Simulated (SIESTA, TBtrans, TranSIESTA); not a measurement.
**Transport through Ir(111) with the stacking steps - + -**

A study of how the conductance of Ir(111) with the stacking steps - + - changes with the level of theory. The current runs along the third cell vector; the first and last atoms are layers of the leads.

Method: PBE, numerical atomic orbitals (DZP), PseudoDojo norm-conserving files converted to PSML; other levels are named step by step, in the first sound run; inputs show where later runs differ, in SIESTA 5.4.2, TranSIESTA 5.4.2 and TBtrans 5.4.2.

### Step 1. The structure

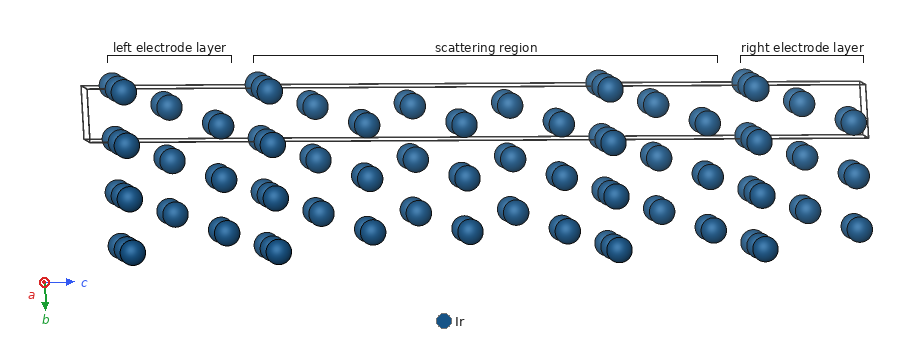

Start, viewed from the side, with the c axis across the page; iridium blue. 2×3×1 cells are drawn. Some periodic images of atoms are drawn too.

The cell holds 16 atoms: 16 Ir. Cell: a = 2.737 Å, b = 2.737 Å, c = 35.750 Å, α = 90.0°, β = 90.0°, γ = 60.0°. Regions: left electrode layer, 3 atoms (3 Ir); scattering region, 10 atoms (10 Ir); right electrode layer, 3 atoms (3 Ir). The structure's axis is c.

Structure file:

```xyz
16
Lattice="2.7365 0.0000 0.0000 1.3683 2.3699 0.0000 0.0000 0.0000 35.7495" Properties=species:S:1:pos:R:3 pbc="T T T"
Ir    0.0000    0.0000    1.1172
Ir    1.3683    0.7900    3.3515
Ir    2.7365    1.5799    5.5859
Ir    0.0000    0.0000    7.8202
Ir    1.3683    0.7900   10.0546
Ir    2.7365    1.5799   12.2889
Ir    1.3683    0.7900   14.5232
Ir    2.7365    1.5799   16.7576
Ir    1.3683    0.7900   18.9919
Ir    2.7365    1.5799   21.2263
Ir    0.0000    0.0000   23.4606
Ir    1.3683    0.7900   25.6950
Ir    2.7365    1.5799   27.9293
Ir    0.0000    0.0000   30.1637
Ir    1.3683    0.7900   32.3980
Ir    2.7365    1.5799   34.6324
```

### Step 2. Bulk run of the lead

The half-infinite leads enter through self-energies, which come from the Hamiltonian of one bulk principal layer. This run also gives the lead's Fermi level, to which the junction is matched.

ELEC.fdf reads:

```
SystemLabel ELEC
NumberOfAtoms 3
NumberOfSpecies 1
%block ChemicalSpeciesLabel
  1 77 Ir
%endblock ChemicalSpeciesLabel
LatticeConstant 1.0 Ang
%block LatticeVectors
  2.736503 0.000000 0.000000
  1.368252 2.369881 0.000000
  0.000000 0.000000 6.703037
%endblock LatticeVectors
AtomicCoordinatesFormat Ang
%block AtomicCoordinatesAndAtomicSpecies
  0.000000 0.000000 1.117173 1
  1.368252 0.789960 3.351518 1
  2.736503 1.579921 5.585864 1
%endblock AtomicCoordinatesAndAtomicSpecies
XC.Functional GGA
XC.Authors PBE
PAO.BasisSize DZP
PAO.EnergyShift 0.01 Ry
PAO.SplitNorm 0.15
Mesh.Cutoff 300 Ry
ElectronicTemperature 300 K
Spin non-polarized
MaxSCFIterations 200
SCF.MustConverge true
SCF.DM.Tolerance 0.0001
SCF.H.Tolerance 0.001 eV
SCF.Mixer.Method Pulay
SCF.Mixer.Weight 0.05
SCF.Mixer.History 10
WriteMullikenPop 1
%block kgrid.MonkhorstPack
  10 0 0 0.0
  0 10 0 0.0
  0 0 14 0.0
%endblock kgrid.MonkhorstPack
Diag.ParallelOverK true
TS.HS.Save true
TS.DE.Save true
```

On the command line:

```
$ OMP_NUM_THREADS=1 mpirun -n 4 siesta ELEC.fdf > dzp.lead.out
```

Log:

```text
[set-up: chosen lines alone; mixer, timer, moment and ruler lines and repeats of a warning are left out throughout]
                           *  WELCOME TO SIESTA  *
reinit: Reading from file ELEC.fdf
reinit: System Label: ELEC
Semicore shell(s) with  8 electrons included in the valence for Ir
%block PAO.Basis                 # Define Basis set
# WARNING: This information might be incomplete!
Ir                    5                    # Species label, number of l-shells
 n=5   0   1                         # n, l, Nzeta
   2.552
   1.000
 n=6   0   2                         # n, l, Nzeta
   5.960      4.325
   1.000      1.000
 n=5   1   1                         # n, l, Nzeta
   3.009
   1.000
 n=6   1   1                         # n, l, Nzeta
   5.960
   1.000
 n=5   2   2                         # n, l, Nzeta
   4.830      3.273
   1.000      1.000
%endblock PAO.Basis
siesta: System type = bulk
initatomlists: Number of atoms, orbitals, and projectors:      3    57    96
redata: Spin configuration                          = none
redata: Mesh Cutoff                                 =   300.0000 Ry
redata: Max. number of SCF Iter                     =      200
Total number of electrons:    51.000000
siesta: k-grid: Number of k-points = 760
Attempting to read DM from file... Failed...
InitMesh: MESH = 30 x 30 x 72 = 64800
InitMesh: Mesh cutoff (required, used) =   300.000   318.877 Ry
[...]
iscf     Eharris(eV)        E_KS(eV)     FreeEng(eV)     dDmax    Ef(eV) dHmax(eV)
   scf:    1    -9450.890556    -9392.293867    -9392.298752  1.847895  0.755101  8.622790
   scf:    2    -9394.086833    -9393.201112    -9393.206111  0.062303  0.562540  7.822397
   scf:    3    -9399.392249    -9397.331845    -9397.338547  0.584366 -1.341195  0.091643
   scf:    4    -9397.335403    -9397.334639    -9397.341278  0.014755 -1.286039  0.225988
   scf:    5    -9397.340208    -9397.337570    -9397.344208  0.020800 -1.313720  0.012367
   scf:    6    -9397.337230    -9397.337438    -9397.344041  0.002280 -1.304071  0.050246
   scf:    7    -9397.337673    -9397.337591    -9397.344213  0.003571 -1.316808  0.007224
   scf:    8    -9397.337596    -9397.337593    -9397.344212  0.000196 -1.317236  0.006413
   scf:    9    -9397.337593    -9397.337593    -9397.344214  0.000697 -1.319376  0.000790
mix: Pulay -- inversion failed, > SVD [rank/size] 4 / 8
   scf:   10    -9397.337593    -9397.337593    -9397.344214  0.000107 -1.318980  0.002190
   scf:   11    -9397.337593    -9397.337593    -9397.344214  0.000058 -1.319153  0.001757
   scf:   12    -9397.337593    -9397.337593    -9397.344214  0.000137 -1.319542  0.000893
   scf:   13    -9397.337592    -9397.337593    -9397.344214  0.000099 -1.319856  0.000010
SCF Convergence by DM+H criterion
max |DM_out - DM_in|         :     0.0000986492
max |H_out - H_in|      (eV) :     0.0000102169
SCF cycle converged after 13 iterations
[...]
siesta: E_KS(eV) =            -9397.3376
[...]
Max    0.000011    constrained
[...]
siesta: Final energy (eV):
siesta:  Band Struct. =   -1629.778564
siesta:       Kinetic =    2622.055575
siesta:       Hartree =    1211.945550
siesta:         Edftu =       0.000000
siesta:       Eso     =       0.000000
siesta:    Ext. field =       0.000000
siesta:         Exch. =   -1671.471693
siesta:         Corr. =    -111.625447
siesta:     Bulk bias =       0.000000
siesta:   Exch.-corr. =   -1783.097141
siesta:  Ion-electron =   -5404.592903
siesta:       Ion-ion =   -6043.648674
siesta:       Ekinion =       0.000000
siesta: D3 dispersion =       0.000000
siesta:         Total =   -9397.337593
siesta:         Fermi =      -1.319856
[...]
WARNING: BASIS_ENTHALPY and BASIS_HARRIS_ENTHALPY files are deprecated. They will be removed in future releases.
[...]
Mulliken Atomic Populations:
Atom #   charge [q] valence [e]  Species
     1     0.000000   17.000000  Ir
     2    -0.000000   17.000000  Ir
     3     0.000000   17.000000  Ir
--------------------
 Total    -0.000000
[...]
Job completed
Job completed
```

It took 16 s on 4 MPI ranks of Arm Neoverse V1, shared host; peak memory 0.66 GiB.

Numbers from this step:

```
free energy                                    : -9397.3442 eV
Fermi energy                                   : -1.320 eV
orbitals                                       : 57
largest coupling past the next principal layer : 0 eV
```

SIESTA lists orbital radii in bohr. The longest on the lead's atoms, 5.96 bohr, is 3.15 Å, so two such orbitals overlap up to 6.31 Å; the nearest atoms of layers two apart are 9.08 Å apart. The projectors of the pseudopotentials let the Hamiltonian reach a little farther than the overlap.

The open system couples each principal layer to its neighbours alone. The stored Hamiltonian has no element past the next layer.

### Step 3. Self-consistent junction, 0 V, case PBE, DZP

This step: PBE, numerical atomic orbitals (DZP), PseudoDojo norm-conserving files converted to PSML; open system by non-equilibrium Green functions (TranSIESTA 5.4.2).

Now the junction itself. A periodic cycle gives a start, then the density is found from Green functions with open boundaries, summed on a complex contour that starts below the deepest valence shell.

DEV.fdf reads:

```
SystemLabel DEV
NumberOfAtoms 16
NumberOfSpecies 1
%block ChemicalSpeciesLabel
  1 77 Ir
%endblock ChemicalSpeciesLabel
LatticeConstant 1.0 Ang
%block LatticeVectors
  2.736503 0.000000 0.000000
  1.368252 2.369881 0.000000
  0.000000 0.000000 35.749529
%endblock LatticeVectors
AtomicCoordinatesFormat Ang
%block AtomicCoordinatesAndAtomicSpecies
  0.000000 0.000000 1.117173 1
  1.368252 0.789960 3.351518 1
  2.736503 1.579921 5.585864 1
  0.000000 0.000000 7.820209 1
  1.368252 0.789960 10.054555 1
  2.736503 1.579921 12.288900 1
  1.368252 0.789960 14.523246 1
  2.736503 1.579921 16.757592 1
  1.368252 0.789960 18.991937 1
  2.736503 1.579921 21.226283 1
  0.000000 0.000000 23.460628 1
  1.368252 0.789960 25.694974 1
  2.736503 1.579921 27.929319 1
  0.000000 0.000000 30.163665 1
  1.368252 0.789960 32.398010 1
  2.736503 1.579921 34.632356 1
%endblock AtomicCoordinatesAndAtomicSpecies
XC.Functional GGA
XC.Authors PBE
PAO.BasisSize DZP
PAO.EnergyShift 0.01 Ry
PAO.SplitNorm 0.15
Mesh.Cutoff 300 Ry
ElectronicTemperature 300 K
Spin non-polarized
MaxSCFIterations 200
SCF.MustConverge true
SCF.DM.Tolerance 0.002
SCF.H.Tolerance 0.03 eV
TS.SCF.DM.Tolerance 0.0001
TS.SCF.H.Tolerance 2.205e-04 Ry
SCF.Mixer.Method Pulay
SCF.Mixer.Weight 0.05
SCF.Mixer.History 10
WriteMullikenPop 1
%block kgrid.MonkhorstPack
  10 0 0 0.0
  0 10 0 0.0
  0 0 2 0.0
%endblock kgrid.MonkhorstPack
%block TS.Elecs
  Left
  Right
%endblock TS.Elecs
%block TS.Elec.Left
  HS ELEC.TSHS
  DM-init bulk
  chemical-potential Left
  semi-inf-direction -A3
  electrode-position 1
  bulk true
  Eta 0.0001 eV
  Out-of-core true
  tbt.Out-of-core false
%endblock TS.Elec.Left
%block TS.Elec.Right
  HS ELEC.TSHS
  DM-init bulk
  chemical-potential Right
  semi-inf-direction +A3
  electrode-position end -1
  bulk true
  Eta 0.0001 eV
  Out-of-core true
  tbt.Out-of-core false
%endblock TS.Elec.Right
%block TS.ChemPots
  Left
  Right
%endblock TS.ChemPots
%block TS.ChemPot.Left
  mu V/2
  contour.eq
    begin
      C-Left
      T-Left
    end
%endblock TS.ChemPot.Left
%block TS.Contour.C-Left
  part circle
  from -120.0 eV + V/2 to -10 kT + V/2
  points 40
  method g-legendre
%endblock TS.Contour.C-Left
%block TS.Contour.T-Left
  part tail
  from prev to inf
  points 10
  method g-fermi
%endblock TS.Contour.T-Left
%block TS.ChemPot.Right
  mu -V/2
  contour.eq
    begin
      C-Right
      T-Right
    end
%endblock TS.ChemPot.Right
%block TS.Contour.C-Right
  part circle
  from -120.0 eV - V/2 to -10 kT - V/2
  points 40
  method g-legendre
%endblock TS.Contour.C-Right
%block TS.Contour.T-Right
  part tail
  from prev to inf
  points 10
  method g-fermi
%endblock TS.Contour.T-Right
TS.Elecs.Neglect.Principal true
TS.Contours.Eq.Pole 2.5 eV
%block TS.Contours.nEq
  neq
%endblock TS.Contours.nEq
%block TS.Contour.nEq.neq
  part line
  from -|V|/2 - 5 kT to |V|/2 + 5 kT
  delta 0.02 eV
  method mid-rule
%endblock TS.Contour.nEq.neq
Diag.ParallelOverK true
SaveElectrostaticPotential true
DM.UseSaveDM true
SolutionMethod transiesta
TS.Voltage 0 eV
TS.SCF.dQ.Converge false
TS.Contours.nEq.Eta 0.005 eV
```

On the command line:

```
$ OMP_NUM_THREADS=1 mpirun -n 4 siesta DEV.fdf > dzp.scf0.out
```

Log:

```text
[set-up: chosen lines alone; mixer, timer, moment and ruler lines and repeats of a warning are left out throughout]
                           *  WELCOME TO SIESTA  *
reinit: Reading from file DEV.fdf
reinit: System Label: DEV
Semicore shell(s) with  8 electrons included in the valence for Ir
# WARNING: This information might be incomplete!
siesta: System type = bulk
initatomlists: Number of atoms, orbitals, and projectors:     16   304   512
redata: Spin configuration                          = none
redata: Mesh Cutoff                                 =   300.0000 Ry
redata: Max. number of SCF Iter                     =      200
Total number of electrons:   272.000000
siesta: k-grid: Number of k-points = 116
Electrode: Left has very few k-points in the semi-infinite direction, at least 20 is recommended.
ts: Voltage                                         =    0.0000 Volts
ts: Electronic temperature                          =  300.000000 K
ts: Solution method                                 =    BTD
ts:           >> Electrodes <<
ts: >> Left
ts:   Semi-infinite direction for electrode         = negative wrt. E3
ts:   Chemical shift                                =    0.000000 eV
ts:   Electronic temperature                        =  300.000000 K
ts:   Bulk H, S in electrode region                 =    T
ts: >> Right
ts:   Semi-infinite direction for electrode         = positive wrt. E3
ts:   Chemical shift                                =    0.000000 eV
ts:   Electronic temperature                        =  300.000000 K
ts:   Bulk H, S in electrode region                 =    T
ts:            >> Residual contour <<
ts:    Number of poles                              =   16
ts:          >> Equilibrium contour <<
 Left principal cell is perfect!
 Right principal cell is perfect!
Attempting to read DM, EDM from TSDE file... Failed...
Attempting to read DM from file... Failed...
transiesta: Initialization run using siesta
InitMesh: MESH = 30 x 30 x 384 = 345600
InitMesh: Mesh cutoff (required, used) =   300.000   318.877 Ry
[...]
iscf     Eharris(eV)        E_KS(eV)     FreeEng(eV)     dDmax    Ef(eV) dHmax(eV)
   scf:    1   -50387.446142   -50086.348544   -50086.378625  1.848953  0.798150 55.449879
   scf:    2   -44961.565198   -48445.557552   -48445.594280  0.545963 -0.673883775.638830
   scf:    3   -49671.906005   -50074.426362   -50074.460670  0.573650  0.602880 97.827014
   scf:    4   -50068.288016   -50071.456395   -50071.490045  0.009967  0.592090105.296661
   scf:    5   -50035.369751   -50098.803749   -50098.836402  0.414898 -1.721784 75.603634
   scf:    6   -50118.320755   -50110.094829   -50110.130063  0.195514 -2.644978 56.521670
   scf:    7   -50112.901105   -50111.529891   -50111.565072  0.002954 -2.635319 51.726079
   scf:    8   -50111.691619   -50111.610890   -50111.646066  0.000227 -2.634331 51.422513
   scf:    9   -50117.873158   -50115.006012   -50115.041099  0.008312 -2.609413 37.544665
   scf:   10   -50120.026441   -50118.702253   -50118.737746  0.017724 -2.560346  8.086501
   scf:   11   -50115.451885   -50118.006311   -50118.042748  0.014619 -2.521794 18.032416
   scf:   12   -50118.903633   -50118.887703   -50118.923546  0.009883 -2.552915  0.327082
   scf:   13   -50118.807346   -50118.864217   -50118.900379  0.007126 -2.559765  3.596843
   scf:   14   -50118.905554   -50118.896765   -50118.932991  0.003139 -2.572726  0.546910
   scf:   15   -50118.897681   -50118.897321   -50118.933505  0.001218 -2.567129  0.352975
   scf:   16   -50118.897373   -50118.897354   -50118.933571  0.001047 -2.571198  0.316423
   scf:   17   -50118.897623   -50118.897623   -50118.933836  0.000464 -2.572616  0.011050
SCF Convergence by DM+H criterion
max |DM_out - DM_in|         :     0.0004642283
max |H_out - H_in|      (eV) :     0.0110502184
SCF cycle converged after 17 iterations
[...]
*  WELCOME TO TRANSIESTA  *
[...]
transiesta: Initializing bulk DM in electrodes.
[...]
transiesta: Charge distribution, target =    272.00000
Total charge                  [Q]  :    271.99846
Device                        [D]  :    169.50699
Left                          [E1] :    50.50633
Left                 / device [C1] :     0.49174
Right                         [E2] :    50.50633
Right                / device [C2] :     0.49341
Other                         [O]  :      0.49367
Excess charge                [dQ]  : -1.53739E-03
ts-q:         D        E1        C1        E2        C2         dQ
ts-q:   169.373    50.506     0.479    50.506     0.504 -0.138E+00
[...]
iscf     Eharris(eV)        E_KS(eV)     FreeEng(eV)     dDmax    Ef(eV) dHmax(eV)
ts-scf:    1   -56304.977277   -56306.258500   -56306.258500  0.007719 -2.572616  7.657176
ts-q:   172.924    50.506     0.648    50.506     0.496  0.357E+01
ts-scf:    2   -55525.500541   -56175.222545   -56175.222545  0.179050 -2.572616225.237935
ts-q:   169.463    50.506     0.525    50.506     0.481 -0.245E-01
ts-scf:    3   -56280.171732   -56306.609824   -56306.609824  0.180640 -2.572616  7.909842
ts-q:   169.510    50.506     0.505    50.506     0.498  0.194E-01
ts-scf:    4   -56306.778809   -56306.871444   -56306.871444  0.011789 -2.572616  4.420726
ts-q:   169.512    50.506     0.494    50.506     0.492  0.371E-02
ts-scf:    5   -56306.284423   -56306.661048   -56306.661048  0.007051 -2.572616  1.379447
ts-q:   169.511    50.506     0.494    50.506     0.496  0.731E-02
ts-scf:    6   -56306.835412   -56306.748984   -56306.748984  0.002468 -2.572616  0.446377
ts-q:   169.507    50.506     0.494    50.506     0.496  0.302E-02
ts-scf:    7   -56306.717510   -56306.736079   -56306.736079  0.000708 -2.572616  0.150858
ts-q:   169.506    50.506     0.493    50.506     0.495  0.313E-03
ts-scf:    8   -56306.687965   -56306.713810   -56306.713810  0.000433 -2.572616  0.025380
ts-q:   169.506    50.506     0.494    50.506     0.495  0.469E-03
ts-scf:    9   -56306.722323   -56306.717969   -56306.717969  0.000110 -2.572616  0.015922
ts-q:   169.506    50.506     0.494    50.506     0.494  0.976E-03
ts-scf:   10   -56306.720039   -56306.718689   -56306.718689  0.000123 -2.572616  0.047617
ts-q:   169.506    50.506     0.494    50.506     0.494  0.624E-03
ts-scf:   11   -56306.721093   -56306.720117   -56306.720117  0.000115 -2.572616  0.016125
ts-q:   169.506    50.506     0.494    50.506     0.494  0.639E-03
ts-scf:   12   -56306.741685   -56306.730893   -56306.730893  0.000274 -2.572616  0.003974
ts-q:   169.506    50.506     0.494    50.506     0.495  0.676E-03
ts-scf:   13   -56306.738645   -56306.734745   -56306.734745  0.000091 -2.572616  0.001526
SCF Convergence by DM+H criterion
max |DM_out - DM_in|         :     0.0000909701
max |H_out - H_in|      (eV) :     0.0015257241
     Q(TS) - Q(dev)          :     0.0006761606
SCF cycle converged after 13 iterations
[...]
siesta: E_KS(eV) =           -50118.9172
[...]
Max    0.266341    constrained
[...]
Max    0.160547    constrained
[...]
transiesta: Charge distribution, target =    272.00000
Total charge                  [Q]  :    272.00068
Device                        [D]  :    169.50590
Left                          [E1] :    50.50633
Left                 / device [C1] :     0.49387
Right                         [E2] :    50.50633
Right                / device [C2] :     0.49458
Other                         [O]  :      0.49367
Excess charge                [dQ]  :  6.76161E-04
[...]
siesta: Final energy (eV):
siesta:  Band Struct. =   -9039.957882
siesta:       Kinetic =   13985.411485
siesta:       Hartree =    6116.118386
siesta:         Edftu =       0.000000
siesta:       Eso     =       0.000000
siesta:    Ext. field =       0.000000
siesta:         Exch. =   -8914.605926
siesta:         Corr. =    -595.345644
siesta:     Bulk bias =       0.000000
siesta:   Exch.-corr. =   -9509.951570
siesta:  Ion-electron =  -28478.092738
siesta:       Ion-ion =  -32232.402752
siesta:       Ekinion =       0.000000
siesta: D3 dispersion =       0.000000
siesta:         Total =  -50118.917190
ts:         E-dN  =       0.000000
ts:     Band Stru =   -5650.539341
ts:       Kinetic =    8752.034444
ts:      Ion-elec =  -29432.533252
ts:         Total =  -56306.734745
siesta:         Fermi =      -2.572616
siesta: Atomic forces (eV/Ang):
siesta:      1    0.000000   -0.000000    0.000293
siesta:      2   -0.000003    0.000003    0.022328
siesta:      3   -0.000000   -0.000005    0.229205
siesta:      4   -0.000001   -0.000001    0.067471
siesta:      5   -0.000002    0.000004   -0.084845
siesta:      6   -0.000018   -0.000016   -0.160474
siesta:      7    0.000007    0.000010    0.132803
siesta:      8   -0.000007   -0.000010   -0.132848
siesta:      9    0.000018    0.000016    0.160547
siesta:     10    0.000002   -0.000003    0.085375
siesta:     11    0.000001    0.000001   -0.091100
siesta:     12   -0.000002    0.000004    0.014268
siesta:     13    0.000001   -0.000004    0.042221
siesta:     14    0.000004    0.000002   -0.266341
siesta:     15   -0.000003    0.000003   -0.018755
siesta:     16    0.000003   -0.000003   -0.000188
siesta: ----------------------------------------
siesta:    Tot    0.000001    0.000000   -0.000040
[...]
WARNING: BASIS_ENTHALPY and BASIS_HARRIS_ENTHALPY files are deprecated. They will be removed in future releases.
[...]
Mulliken Atomic Populations:
Atom #   charge [q] valence [e]  Species
     1     0.000000   17.000000  Ir
     2    -0.000009   17.000009  Ir
     3    -0.000092   17.000092  Ir
     4    -0.000050   17.000050  Ir
     5     0.008686   16.991314  Ir
     6    -0.008039   17.008039  Ir
     7    -0.000800   17.000800  Ir
     8    -0.000793   17.000793  Ir
     9    -0.008059   17.008059  Ir
    10     0.008726   16.991274  Ir
    11     0.000432   16.999568  Ir
    12    -0.000609   17.000609  Ir
    13     0.000384   16.999616  Ir
    14    -0.000454   17.000454  Ir
    15     0.000000   17.000000  Ir
    16     0.000000   17.000000  Ir
--------------------
 Total    -0.000676
[...]
Job completed
Job completed
```

Run time: 2.4 min. Hardware: 4 MPI ranks; peak memory 0.97 GiB.

Numbers from this step:

| Quantity | Value |
| --- | --- |
| orbitals | 304 |
| excess charge of the open region | 6.76e-4 e |

The open region is not held to a fixed charge; it ends 6.8e-4 electron over neutrality, which is small.

(Continued in part 2 of 3.)

[Logs are printed without paths, hosts, clocks, repeated set-up lines and the standing remarks that a program may print on its own settings, such as how far it seeks lower states.]

[Hosts, paths, dates, database ids (printed as entryN), source tags and the programs' standing remarks are cut or masked in the printed files.]

[The hand estimate by Mott's formula is printed only where it lies within 25 % of the full integral.]
